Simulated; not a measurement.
**Nb3Au: one candidate of a structure search**

Where does this trial cell of Nb3Au go when cell and atoms are let free?

Program: an electronic-structure code. Level of theory: DFT PBE, scalar-relativistic, plane waves, PAW. These are calculated values, not measurements.

## 1. The system as given

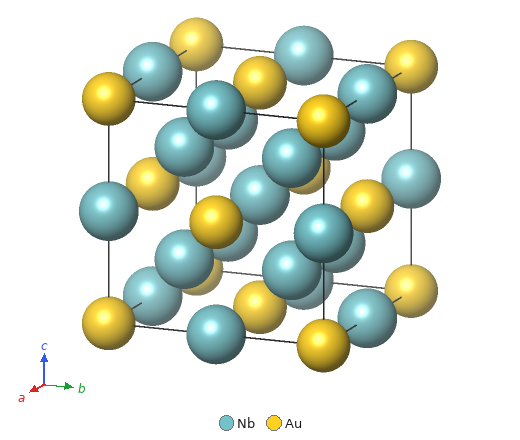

The starting structure, seen slightly off an axis (niobium teal, gold amber). Atoms on the faces are drawn again on the opposite ones. The cell drawn here is the conventional one.

As a file:

```cif
data_structure
_symmetry_space_group_name_H-M 'P 1'
_symmetry_Int_Tables_number 1
_cell_length_a 4.6288
_cell_length_b 4.6288
_cell_length_c 4.6288
_cell_angle_alpha 60.000
_cell_angle_beta 60.000
_cell_angle_gamma 60.000
_cell_volume 70.13
loop_
_atom_site_label
_atom_site_type_symbol
_atom_site_fract_x
_atom_site_fract_y
_atom_site_fract_z
_atom_site_occupancy
Nb1 Nb 0.75000 0.75000 0.75000 1
Nb2 Nb 0.50000 0.50000 0.50000 1
Nb3 Nb 0.25000 0.25000 0.25000 1
Au1 Au 0.00000 0.00000 0.00000 1
```

The cell is invented: ordered superstructure of bcc (Fm-3m, No. 225). Lengths come from tabulated atomic sizes and are only a guess.

## 2. Probe: one point on a coarse mesh

input.yaml reads:

```yaml
crystal:
  lattice:
    - [0.0, 3.27306584, 3.27306584]
    - [3.27306584, 0.0, 3.27306584]
    - [3.27306584, 3.27306584, 0.0]
  atoms:
    - { symbol: Nb, position: [0.75, 0.75, 0.75] }
    - { symbol: Nb, position: [0.5, 0.5, 0.5] }
    - { symbol: Nb, position: [0.25, 0.25, 0.25] }
    - { symbol: Au, position: [0.0, 0.0, 0.0] }
basis:
  ecutwfc: 420
kpoints:
  mp_grid: { grid: [4, 4, 4] }
hamiltonian:
  xc: pbe
scf:
  occupations: { method: gaussian, width: 0.1 }
  lower_state_search: "off"
output:
  forces: true
  stress: true
  eigenvalues: true
```

Launch:

```sh
$ dft run input.yaml --threads 1 --pin off --max-ram 2048MiB --backend cpu --events-out ev --progress --plain --runs-dir out
```

Output, cut to the lines that bear on the results:

```text
Warning: RAYON_NUM_THREADS=1 ignored (pool sized by the plan → 1); use --threads N
[...]
Pseudopotentials: kind: paw
Pseudopotential: Nb, paw, valence charge 13, recommended cutoff 420 eV (normal), Nb.paw
Pseudopotential: Au, paw, valence charge 19, recommended cutoff 420 eV (normal), Au.paw
Functional definition: PBE
[...]
Crystal: 4 atoms, lattice volume = 70.128 Å³
Basis set: ecut = 420 eV, 1363 PW (Γ), exchange–correlation on 64×64×64 points (8 copies of the dense FFT grid, shifted against one another)
Bands: 35, of which v1, the nominal top of the filled ones, is band 29 counted from 1 (28 counted from 0)
Symmetry: 48 space group operations
Space group: Fm-3m (ITA 225), of the structure as read, at distance tolerance 4.1e-5 Å
k-points: 8 of 64
[...]
SCF iter   1: F=—  HF=-26805.871045 eV  |F-HF|=—  |Δ(HF+E_count)|=         —  Δρ=7.06e-3  dr2=1.52e-2  ethr=1.77e-3  ⟨swp⟩=4.9  Hψ=893  notcnv=0
[...]
SCF iter   6: F=-26805.873084 eV  HF=-26805.873084 eV  |F-HF|=4.26e-10  |Δ(HF+E_count)|=   5.35e-9  Δρ=4.88e-6  dr2=1.01e-8  ethr=1.72e-10  ⟨swp⟩=6.8  Hψ=1024  notcnv=0
[...]
SCF converged after 6 iterations
Free energy (F): -26805.873084 eV
[...]
E sigma→0 (E₀):  -26805.855669 eV
Entropy (-TS):   -0.034829 eV (-8.707 meV/atom)
Fermi energy:    19.253690 eV
[...]
--- Forces (eV/Å), atoms counted from 1 ---
  atom   1  Nb     0.00000000    -0.00000000    -0.00000000
  atom   2  Nb     0.00000000    -0.00000000    -0.00000000
  atom   3  Nb     0.00000000     0.00000000     0.00000000
  atom   4  Au    -0.00000000     0.00000000     0.00000000
[...]
--- Stress (GPa, compression-positive) ---
        5.722216       0.000000      -0.000000
        0.000000       5.722216      -0.000000
        0.000000       0.000000       5.722216
  P = ⅓ Tr σ = 5.7222 GPa (57.222 kbar)
--- Band table (eV; the first three rows and the last of 8) ---
[...]
```

Run time: 1.4 s. Hardware: 1 thread of Arm Neoverse V1, shared host; peak memory 0.31 GiB.

From the probe: pressure 5.7 GPa, largest force 0.00 eV/Å, gap on this mesh none (metal). A cheap, loose relaxation comes first.

## 3. Coarse relaxation

Changes to input.yaml since step 2:

```diff
@@ -23 +23,6 @@
   eigenvalues: true
+relax:
+  adjacent_minimum: "off"
+  f_tol: 0.04
+  max_steps: 70
+  cell: { stress_tol: 0.4 }
```

Launch:

```sh
$ dft run input.yaml --threads 1 --pin off --max-ram 2048MiB --backend cpu --events-out ev --progress --plain --runs-dir out
```

Output:

```text
Warning: RAYON_NUM_THREADS=1 ignored (pool sized by the plan → 1); use --threads N
Engine: dft, aarch64-unknown-linux-gnu
[... 4 set-up lines as earlier in the session ...]
  parameter kappa = 0.804
  parameter beta = 0.06672455060314922
  exchange = pbe_x(kappa = kappa, mu = beta*pi^2/3)
  correlation = pbe_c(beta = beta)
Crystal: 4 atoms, lattice volume = 70.128 Å³
Basis set: ecut = 420 eV, 1363 PW (Γ), exchange–correlation on 64×64×64 points (8 copies of the dense FFT grid, shifted against one another)
Bands: 35, of which v1, the nominal top of the filled ones, is band 29 counted from 1 (28 counted from 0)
[... 2 set-up lines as earlier in the session ...]
k-points: 8 of 64
Non-local potential: Nb, projectors of the file, l = 0: 3, l = 1: 2, l = 2: 2, l = 3: 1
Non-local potential: Au, projectors of the file, l = 0: 3, l = 1: 2, l = 2: 2, l = 3: 1
PAW form: soft (Blöchl's): semilocal exchange-correlation on the pseudo side does not see the compensation charge
PAW one-centre angular grid: Nb, 590 points (default); XC on 64 Gauss nodes
PAW one-centre angular grid: Au, 590 points (default); XC on 64 Gauss nodes
Initial density: superposition of atomic densities (neutral atoms: chi_scale 0, normalization atom), corrected by the library's trained network
Initial wavefunctions: pseudopotential atomic-orbital guess
Functional: x = pbe(κ = 0.804, μ = 0.2195149727645171), c = pbe(β = 0.06672455060314922)
SCF iter   1: F=—  HF=-26805.871045 eV  |F-HF|=—  |Δ(HF+E_count)|=         —  Δρ=7.06e-3  dr2=1.52e-2  ethr=1.77e-3  ⟨swp⟩=4.9  Hψ=893  notcnv=0
preconditioner: auto → Kerker (q_TF=auto, 2.643 Å⁻¹)  [metal: Δε(μ)=0.096 eV  Ē_g=5.097 eV  σ=0.100 eV  W_gap=0.50  n_scr=14 (ndim 8)  ℏωp=22.6 eV  f_vac=0.000  D(μ)=6.81/eV (n_scr^D=88)]
SCF iter   2: F=—  HF=-26805.873331 eV  |F-HF|=—  |Δ(HF+E_count)|=   2.29e-3  Δρ=4.22e-3  dr2=5.88e-3  ethr=2.62e-5  ⟨swp⟩=2.0  Hψ=423  notcnv=0
SCF iter   3: F=—  HF=-26805.873072 eV  |F-HF|=—  |Δ(HF+E_count)|=   2.59e-4  Δρ=3.62e-4  dr2=8.15e-5  ethr=1.01e-5  ⟨swp⟩=2.0  Hψ=356  notcnv=0
SCF iter   4: F=—  HF=-26805.873084 eV  |F-HF|=—  |Δ(HF+E_count)|=   1.18e-5  Δρ=7.58e-5  dr2=3.55e-6  ethr=1.41e-7  ⟨swp⟩=2.2  Hψ=403  notcnv=0
SCF iter   5: F=—  HF=-26805.873084 eV  |F-HF|=—  |Δ(HF+E_count)|=   1.52e-8  Δρ=2.06e-5  dr2=3.04e-7  ethr=6.12e-9  ⟨swp⟩=2.1  Hψ=500  notcnv=0
SCF iter   6: F=-26805.873084 eV  HF=-26805.873084 eV  |F-HF|=4.26e-10  |Δ(HF+E_count)|=   5.35e-9  Δρ=4.88e-6  dr2=1.01e-8  ethr=1.72e-10  ⟨swp⟩=6.8  Hψ=1024  notcnv=0
SCF 1 converged in 6 iterations: F = -26805.873084 eV  dr2 = 1.01e-8
relax step   1: F+E_penalty+E_count = -26805.87308393 eV  Δ(F+E_penalty+E_count) = +0.000e0 eV  max|allowed force component| = 2.776e-17 eV/Å  Δτ_max = 0.0000 Å  P = +5.722 GPa  Ω = 70.128 Å³  (6 SCF iters, dr2 threshold 1.00e-7 eV, accepted)
Crystal: 4 atoms, lattice volume = 78.726 Å³
Basis set: ecut = 420 eV, 1471 PW (Γ), exchange–correlation on 64×64×64 points (8 copies of the dense FFT grid, shifted against one another)
Initial density: handed on by an earlier stage of this run
Initial wavefunctions: those handed on with the density
iter 1 solved again at ethr=1.80e-3 eV; its pass at ethr=3.10e-3 eV (dr2=1.04e0 eV) is discarded
SCF iter   1: F=—  HF=-26805.849107 eV  |F-HF|=—  |Δ(HF+E_count)|=         —  Δρ=2.42e-2  dr2=1.06e0  ethr=1.80e-3  ⟨swp⟩=1.0  Hψ=1284  notcnv=0
preconditioner: auto → Kerker (q_TF=auto, 2.593 Å⁻¹)  [metal: Δε(μ)=0.048 eV  Ē_g=4.846 eV  σ=0.100 eV  W_gap=0.27  n_scr=14 (ndim 8)  ℏωp=21.3 eV  f_vac=0.000  D(μ)=7.56/eV (n_scr^D=112)]
SCF iter   2: F=—  HF=-26805.688897 eV  |F-HF|=—  |Δ(HF+E_count)|=   1.60e-1  Δρ=1.16e-2  dr2=2.70e-1  ethr=1.80e-3  ⟨swp⟩=2.0  Hψ=300  notcnv=0
SCF iter   3: F=—  HF=-26805.641378 eV  |F-HF|=—  |Δ(HF+E_count)|=   4.75e-2  Δρ=2.90e-3  dr2=4.82e-3  ethr=4.66e-4  ⟨swp⟩=2.0  Hψ=461  notcnv=0  defer=1
SCF iter   4: F=—  HF=-26805.640823 eV  |F-HF|=—  |Δ(HF+E_count)|=   5.55e-4  Δρ=8.68e-4  dr2=1.36e-3  ethr=8.31e-6  ⟨swp⟩=2.1  Hψ=472  notcnv=0  defer=1
SCF iter   5: F=—  HF=-26805.640568 eV  |F-HF|=—  |Δ(HF+E_count)|=   2.55e-4  Δρ=1.61e-4  dr2=2.29e-5  ethr=2.34e-6  ⟨swp⟩=2.0  Hψ=365  notcnv=0  defer=1
SCF iter   6: F=—  HF=-26805.640546 eV  |F-HF|=—  |Δ(HF+E_count)|=   2.18e-5  Δρ=5.24e-5  dr2=2.28e-6  ethr=3.95e-8  ⟨swp⟩=2.0  Hψ=373  notcnv=0  defer=1
SCF iter   7: F=-26805.640546 eV  HF=-26805.640546 eV  |F-HF|=1.26e-8  |Δ(HF+E_count)|=   1.58e-7  Δρ=6.40e-6  dr2=3.59e-8  ethr=6.90e-10  ⟨swp⟩=7.1  Hψ=1055  notcnv=0
the search or the solves at the SCF's close seem to have found levels that the self-consistency loop had missed (the run counts 1). By its estimate they hold under 1e-12 electrons; where the run keeps them, the occupations were computed again with them
SCF 2 converged in 7 iterations: F = -26805.640546 eV  dr2 = 3.59e-8
relax step   2: F+E_penalty+E_count = -26805.64054562 eV  Δ(F+E_penalty+E_count) = +2.325e-1 eV  max|allowed force component| = 1.076e-16 eV/Å  Δτ_max = 0.0000 Å  P = -12.397 GPa  Ω = 78.726 Å³  energy of the carried Pulay correction = -2.006e-3 eV  (7 SCF iters, dr2 threshold 4.00e-7 eV, rejected (line search))
Crystal: 4 atoms, lattice volume = 72.633 Å³
Basis set: ecut = 420 eV, 1411 PW (Γ), exchange–correlation on 64×64×64 points (8 copies of the dense FFT grid, shifted against one another)
iter 1 solved again at ethr=8.41e-4 eV; its pass at ethr=3.10e-3 eV (dr2=4.88e-1 eV) is discarded
SCF iter   1: F=—  HF=-26805.998908 eV  |F-HF|=—  |Δ(HF+E_count)|=         —  Δρ=1.79e-2  dr2=4.92e-1  ethr=8.41e-4  ⟨swp⟩=1.1  Hψ=1262  notcnv=0
preconditioner: auto → Kerker (q_TF=auto, 2.628 Å⁻¹)  [metal: Δε(μ)=0.030 eV  Ē_g=4.710 eV  σ=0.100 eV  W_gap=0.17  n_scr=14 (ndim 8)  ℏωp=22.2 eV  f_vac=0.000  D(μ)=7.56/eV (n_scr^D=112)]
SCF iter   2: F=—  HF=-26805.933938 eV  |F-HF|=—  |Δ(HF+E_count)|=   6.50e-2  Δρ=8.54e-3  dr2=1.25e-1  ethr=8.41e-4  ⟨swp⟩=1.5  Hψ=302  notcnv=0
SCF iter   3: F=—  HF=-26805.910302 eV  |F-HF|=—  |Δ(HF+E_count)|=   2.36e-2  Δρ=1.81e-3  dr2=4.65e-3  ethr=2.16e-4  ⟨swp⟩=1.4  Hψ=348  notcnv=0
SCF iter   4: F=—  HF=-26805.909372 eV  |F-HF|=—  |Δ(HF+E_count)|=   9.30e-4  Δρ=3.57e-4  dr2=6.71e-5  ethr=8.01e-6  ⟨swp⟩=2.1  Hψ=511  notcnv=0  defer=1
SCF iter   5: F=—  HF=-26805.909359 eV  |F-HF|=—  |Δ(HF+E_count)|=   1.34e-5  Δρ=7.93e-5  dr2=7.27e-6  ethr=1.16e-7  ⟨swp⟩=2.4  Hψ=463  notcnv=0
SCF iter   6: F=—  HF=-26805.909333 eV  |F-HF|=—  |Δ(HF+E_count)|=   2.55e-5  Δρ=1.92e-5  dr2=3.90e-7  ethr=1.25e-8  ⟨swp⟩=2.1  Hψ=349  notcnv=0  defer=1
SCF iter   7: F=—  HF=-26805.909342 eV  |F-HF|=—  |Δ(HF+E_count)|=   9.35e-6  Δρ=2.81e-6  dr2=4.08e-9  ethr=6.72e-10  ⟨swp⟩=2.0  Hψ=375  notcnv=0  defer=1
SCF iter   8: F=-26805.909342 eV  HF=-26805.909342 eV  |F-HF|=1.16e-10  |Δ(HF+E_count)|=   1.03e-9  Δρ=5.63e-7  dr2=2.57e-10  ethr=4.41e-12  ⟨swp⟩=6.6  Hψ=951  notcnv=0
SCF 3 converged in 8 iterations: F = -26805.909342 eV  dr2 = 2.57e-10
relax step   3: F+E_penalty+E_count = -26805.90934244 eV  Δ(F+E_penalty+E_count) = -3.626e-2 eV  max|allowed force component| = 1.041e-16 eV/Å  Δτ_max = 0.0000 Å  P = -0.800 GPa  Ω = 72.633 Å³  energy of the carried Pulay correction = -6.092e-4 eV  (8 SCF iters, accepted)
Crystal: 4 atoms, lattice volume = 72.305 Å³
iter 1 solved again at ethr=2.48e-6 eV; its pass at ethr=3.10e-3 eV (dr2=1.44e-3 eV) is discarded
SCF iter   1: F=—  HF=-26805.910547 eV  |F-HF|=—  |Δ(HF+E_count)|=         —  Δρ=9.98e-4  dr2=1.55e-3  ethr=2.48e-6  ⟨swp⟩=1.2  Hψ=963  notcnv=0
preconditioner: auto → Kerker (q_TF=auto, 2.630 Å⁻¹)  [metal: Δε(μ)=0.047 eV  Ē_g=4.912 eV  σ=0.100 eV  W_gap=0.26  n_scr=14 (ndim 8)  ℏωp=22.3 eV  f_vac=0.000  D(μ)=7.02/eV (n_scr^D=88)]
SCF iter   2: F=—  HF=-26805.910320 eV  |F-HF|=—  |Δ(HF+E_count)|=   2.27e-4  Δρ=4.78e-4  dr2=3.95e-4  ethr=2.48e-6  ⟨swp⟩=1.2  Hψ=284  notcnv=0
SCF iter   3: F=—  HF=-26805.910259 eV  |F-HF|=—  |Δ(HF+E_count)|=   6.10e-5  Δρ=9.96e-5  dr2=1.07e-5  ethr=6.81e-7  ⟨swp⟩=2.0  Hψ=368  notcnv=0
iter 4 did not close the SCF: its close was put off for the readings that it lacked (scf_convergence_deferred on its scf_iter line)
SCF iter   4: F=-26805.910257 eV  HF=-26805.910257 eV  |F-HF|=7.21e-8  |Δ(HF+E_count)|=   2.32e-6  Δρ=1.57e-5  dr2=1.72e-7  ethr=1.85e-8  ⟨swp⟩=2.0  Hψ=512  notcnv=0
iter 5 did not close the SCF: its close was put off for the readings that it lacked (scf_convergence_deferred on its scf_iter line)
SCF iter   5: F=-26805.910257 eV  HF=-26805.910257 eV  |F-HF|=6.23e-9  |Δ(HF+E_count)|=   2.93e-8  Δρ=3.61e-6  dr2=1.20e-8  ethr=2.97e-10  ⟨swp⟩=2.4  Hψ=444  notcnv=0
SCF iter   6: F=-26805.910257 eV  HF=-26805.910257 eV  |F-HF|=1.06e-10  |Δ(HF+E_count)|=  9.97e-10  Δρ=8.64e-7  dr2=4.48e-10  ethr=2.07e-11  ⟨swp⟩=1.2  Hψ=694  notcnv=0
SCF 4 converged in 6 iterations: F = -26805.910257 eV  dr2 = 4.48e-10
relax step   4: F+E_penalty+E_count = -26805.91025703 eV  Δ(F+E_penalty+E_count) = -9.146e-4 eV  max|allowed force component| = 1.087e-16 eV/Å  Δτ_max = 0.0000 Å  P = -0.014 GPa  Ω = 72.305 Å³  energy of the carried Pulay correction = -5.306e-4 eV  (6 SCF iters, dr2 threshold 4.00e-7 eV, accepted)
Initial wavefunctions: pseudopotential atomic-orbital guess (no wavefunctions were taken with the density)
iter 1 solved again at ethr=2.06e-8 eV; its pass at ethr=3.10e-3 eV (dr2=1.20e-5 eV) is discarded
SCF iter   1: F=—  HF=-26805.910673 eV  |F-HF|=—  |Δ(HF+E_count)|=         —  Δρ=2.09e-4  dr2=9.28e-7  ethr=2.06e-8  ⟨swp⟩=3.5  Hψ=1655  notcnv=0
preconditioner: auto → Kerker (q_TF=auto, 2.630 Å⁻¹)  [metal: Δε(μ)=0.048 eV  Ē_g=4.924 eV  σ=0.100 eV  W_gap=0.26  n_scr=14 (ndim 8)  ℏωp=22.3 eV  f_vac=0.000  D(μ)=7.01/eV (n_scr^D=88)]
SCF iter   2: F=—  HF=-26805.910716 eV  |F-HF|=—  |Δ(HF+E_count)|=   4.31e-5  Δρ=1.06e-4  dr2=2.39e-7  ethr=1.60e-9  ⟨swp⟩=1.0  Hψ=280  notcnv=0
iter 3 did not close the SCF: its close was put off for the readings that it lacked (scf_convergence_deferred on its scf_iter line)
SCF iter   3: F=-26805.910734 eV  HF=-26805.910734 eV  |F-HF|=1.17e-8  |Δ(HF+E_count)|=   1.78e-5  Δρ=3.01e-6  dr2=3.61e-10  ethr=4.12e-10  ⟨swp⟩=2.4  Hψ=368  notcnv=0
iter 4 did not close the SCF: its close was put off for the readings that it lacked (scf_convergence_deferred on its scf_iter line)
SCF iter   4: F=-26805.910734 eV  HF=-26805.910734 eV  |F-HF|=4.73e-11  |Δ(HF+E_count)|=   1.15e-8  Δρ=3.32e-7  dr2=2.13e-11  ethr=1.00e-12  ⟨swp⟩=2.2  Hψ=515  notcnv=0
iter 5 did not close the SCF: its close was put off for the readings that it lacked (scf_convergence_deferred on its scf_iter line)
SCF iter   5: F=-26805.910734 eV  HF=-26805.910734 eV  |F-HF|=0.00e0  |Δ(HF+E_count)|=  5.46e-11  Δρ=5.63e-8  dr2=1.28e-12  ethr=1.00e-12  ⟨swp⟩=1.0  Hψ=280  notcnv=0
iter 6 did not close the SCF: its close was put off for the readings that it lacked (scf_convergence_deferred on its scf_iter line)
SCF iter   6: F=-26805.910734 eV  HF=-26805.910734 eV  |F-HF|=0.00e0  |Δ(HF+E_count)|=  3.64e-12  Δρ=8.52e-9  dr2=5.32e-14  ethr=1.00e-12  ⟨swp⟩=1.0  Hψ=280  notcnv=0
SCF iter   7: F=-26805.910734 eV  HF=-26805.910734 eV  |F-HF|=7.28e-12  |Δ(HF+E_count)|=    0.00e0  Δρ=2.06e-9  dr2=4.19e-15  ethr=1.00e-12  ⟨swp⟩=1.0  Hψ=592  notcnv=0
SCF 5 converged in 7 iterations: F = -26805.910734 eV  dr2 = 4.19e-15
relax step   5: F+E_penalty+E_count = -26805.91073416 eV  Δ(F+E_penalty+E_count) = -4.771e-4 eV  max|allowed force component| = 1.226e-16 eV/Å  Δτ_max = 0.0000 Å  P = -0.016 GPa  Ω = 72.305 Å³  stress off target by 1.59e-2 GPa  SCF on the basis re-selected at this cell (its energy is not comparable with the rows above)  (7 SCF iters)
basis re-selected at this cell: Δ(F+E_penalty+E_count) = -4.771e-4 eV, ΔP = -0.002 GPa vs the last step (what re-selecting the basis moved, of the pressure what is left beyond the Pulay correction that the steps carried, after the strain that the cell walked since its last selection, with what the two solves' SCF thresholds leave and, on support functions, any second-order correction that the steps lacked; it is no measure of the basis error at this ecutwfc). This SCF's stress stands 1.59e-2 GPa from its target on what of the cell is left free (relax.cell.stress_tol is 4.00e-1 GPa) and its largest allowed force component is 1.23e-16 eV/Å (relax.f_tol is 4.00e-2 eV/Å): within both
SCF converged after 7 iterations
Free energy (F): -26805.910734 eV
Harris-Foulkes:  -26805.910734 eV  (|F-HF|=7.28e-12)
Internal energy: -26805.875672 eV  (E = F + TS)
E sigma→0 (E₀):  -26805.893203 eV
Entropy (-TS):   -0.035062 eV (-8.766 meV/atom)
Fermi energy:    18.556044 eV
--- Per-component energies (eV) ---
  E_band       = -453.129577
  E_kinetic    = 1784.825503
  E_local      = -4064.672981  (includes V_loc(G=0)·N_el)
  E_nonlocal   = 429.743055
  E_hartree    = 1496.036074
  E_xc         = -754.962822
  E_vxc        = -914.594842  (∫ρ·V_xc dr)
  E_paw        = -18924.259896  (= ΣΔE_a)
  E_vpaw       = -680.503875  (= ΣTr[D̂ρ^β])
  E_aug_tail   = 0.001418  (compensation charges beyond the density's cutoff)
  E_ewald      = -6772.586022
  E_smearing   = -0.035062  (= −TS)
  E_closure    = 0.000000  (closes the sum)
  Σ components = -26805.910734   (vs F -26805.910734, Δ=0.00e0)
--- Forces (eV/Å), atoms counted from 1 ---
  atom   1  Nb    -0.00000000    -0.00000000    -0.00000000
  atom   2  Nb     0.00000000    -0.00000000    -0.00000000
  atom   3  Nb     0.00000000     0.00000000     0.00000000
  atom   4  Au    -0.00000000    -0.00000000     0.00000000
  max |Σ_I F_I| component: 2.78e-17 eV/Å
--- Stress (GPa, compression-positive) ---
       -0.015894       0.000000      -0.000000
       -0.000000      -0.015894       0.000000
       -0.000000      -0.000000      -0.015894
  P = ⅓ Tr σ = -0.0159 GPa (-0.159 kbar)
--- Band table (eV; the first three rows and the last of 8) ---
  k-point 0: bands = ["-87.8337", "-39.2215", "-39.2215", "-39.2215", "-36.4497", "-36.3664", "-35.6741", "-12.5815", "-12.5815", "-12.5815", "-12.5244", "-12.5244", "-12.5244", "-11.6915", "-11.6915", "-11.6915", "10.9291", "12.7537", "12.7537", "13.4201", "13.4201", "13.4201", "16.3792", "16.3792", "16.3792", "17.3642", "17.3642", "17.9599", "17.9599", "17.9599", "21.8036", "21.8036", "21.9484", "21.9484", "22.0615"]
  k-point 1: bands = ["-87.8337", "-39.2226", "-39.2216", "-39.2216", "-36.4306", "-36.3745", "-35.6848", "-12.6572", "-12.6324", "-12.6324", "-12.4928", "-12.4928", "-12.4251", "-11.7198", "-11.6705", "-11.6705", "11.7304", "13.0863", "13.0863", "13.2434", "13.3850", "13.3850", "15.8226", "16.1433", "16.1433", "17.3805", "17.3805", "18.0278", "18.2499", "18.2499", "19.6935", "20.7108", "20.7108", "21.6024", "21.6024"]
  k-point 2: bands = ["-87.8337", "-39.2236", "-39.2216", "-39.2216", "-36.3990", "-36.3947", "-35.6959", "-12.6651", "-12.6651", "-12.6118", "-12.4792", "-12.4792", "-12.4789", "-11.7155", "-11.6498", "-11.6498", "12.8659", "13.3480", "13.3480", "13.4408", "13.4736", "13.4736", "14.7124", "16.1219", "16.1219", "16.8989", "16.9893", "16.9893", "18.8513", "18.8513", "19.7777", "19.7777", "20.2792", "21.4348", "21.4348"]
  k-point 7: bands = ["-87.8337", "-39.2229", "-39.2229", "-39.2217", "-36.3928", "-36.3928", "-35.7039", "-12.8331", "-12.6183", "-12.6183", "-12.6083", "-12.3469", "-12.3468", "-11.6992", "-11.6992", "-11.6157", "13.0161", "13.0161", "13.0437", "13.0721", "13.4059", "13.7660", "15.7546", "15.7546", "17.3780", "17.3947", "17.4848", "17.5971", "17.5971", "18.9429", "18.9429", "19.8984", "20.7704", "21.0528", "21.4720"]
--- Relaxed structure (4 steps of the walk, 3 accepted, 1 SCFs on fresh bases) ---
  F+E_penalty+E_count = -26805.91073416 eV   max|allowed force component| = 1.226e-16 eV/Å   (the final SCF, on the basis selected at the relaxed cell)
  cell:  # Å, volume = 72.3049 Å³
    - [2.802454634123599e-34, 3.3065819704815977, 3.3065819704815977]
    - [3.3065819704815977, 7.643057889033137e-35, 3.3065819704815977]
    - [3.3065819704815977, 3.3065819704815977, 2.547686016447795e-34]
  atoms:
    - { symbol: Nb, position: [0.7499999999999999, 0.7499999999999999, 0.7499999999999999] }
    - { symbol: Nb, position: [0.5, 0.5, 0.5] }
    - { symbol: Nb, position: [0.25, 0.25, 0.25] }
    - { symbol: Au, position: [2.4038549501050793e-36, 1.0247509149850351e-36, 6.177236823975207e-36] }
```

Run time: 7.8 s. Hardware: 1 thread of Arm Neoverse V1, shared host; peak memory 0.33 GiB.

Relaxation path:

```
step  E - E(step 1) (eV/cell)  largest force component (eV/Å)  pressure (GPa)  volume (Å³)
   1                   0.0000                          0.0000            5.72        70.13
   2                   0.2325                          0.0000          -12.40        78.73
   3                  -0.0363                          0.0000           -0.80        72.63
   4                  -0.0372                          0.0000           -0.01        72.30
   5                  -0.0377                          0.0000           -0.02        72.30
```

Step 1 is the start. Step 5 repeats the geometry before it on a plane-wave basis chosen anew for that cell, so its energy need not be comparable with the rows above. Step 2 was tried and not accepted.

Lengths and angles in the start's conventional setting:

|  | before | after | change |
| --- | --- | --- | --- |
| a (Å) | 6.546 | 6.613 | +1.0 % |
| b (Å) | 6.546 | 6.613 | +1.0 % |
| c (Å) | 6.546 | 6.613 | +1.0 % |
| volume (Å³/atom) | 17.53 | 18.08 | +3.1 % |
| shortest distance (Å) | 2.835 | 2.864 | +1.0 % |
| space group (0.01 Å) | Fm-3m | Fm-3m | same |

Forces and stress were held to the start's 48 operations: a distortion of lower symmetry was not tested.

(Continued in part 2 of 2.)
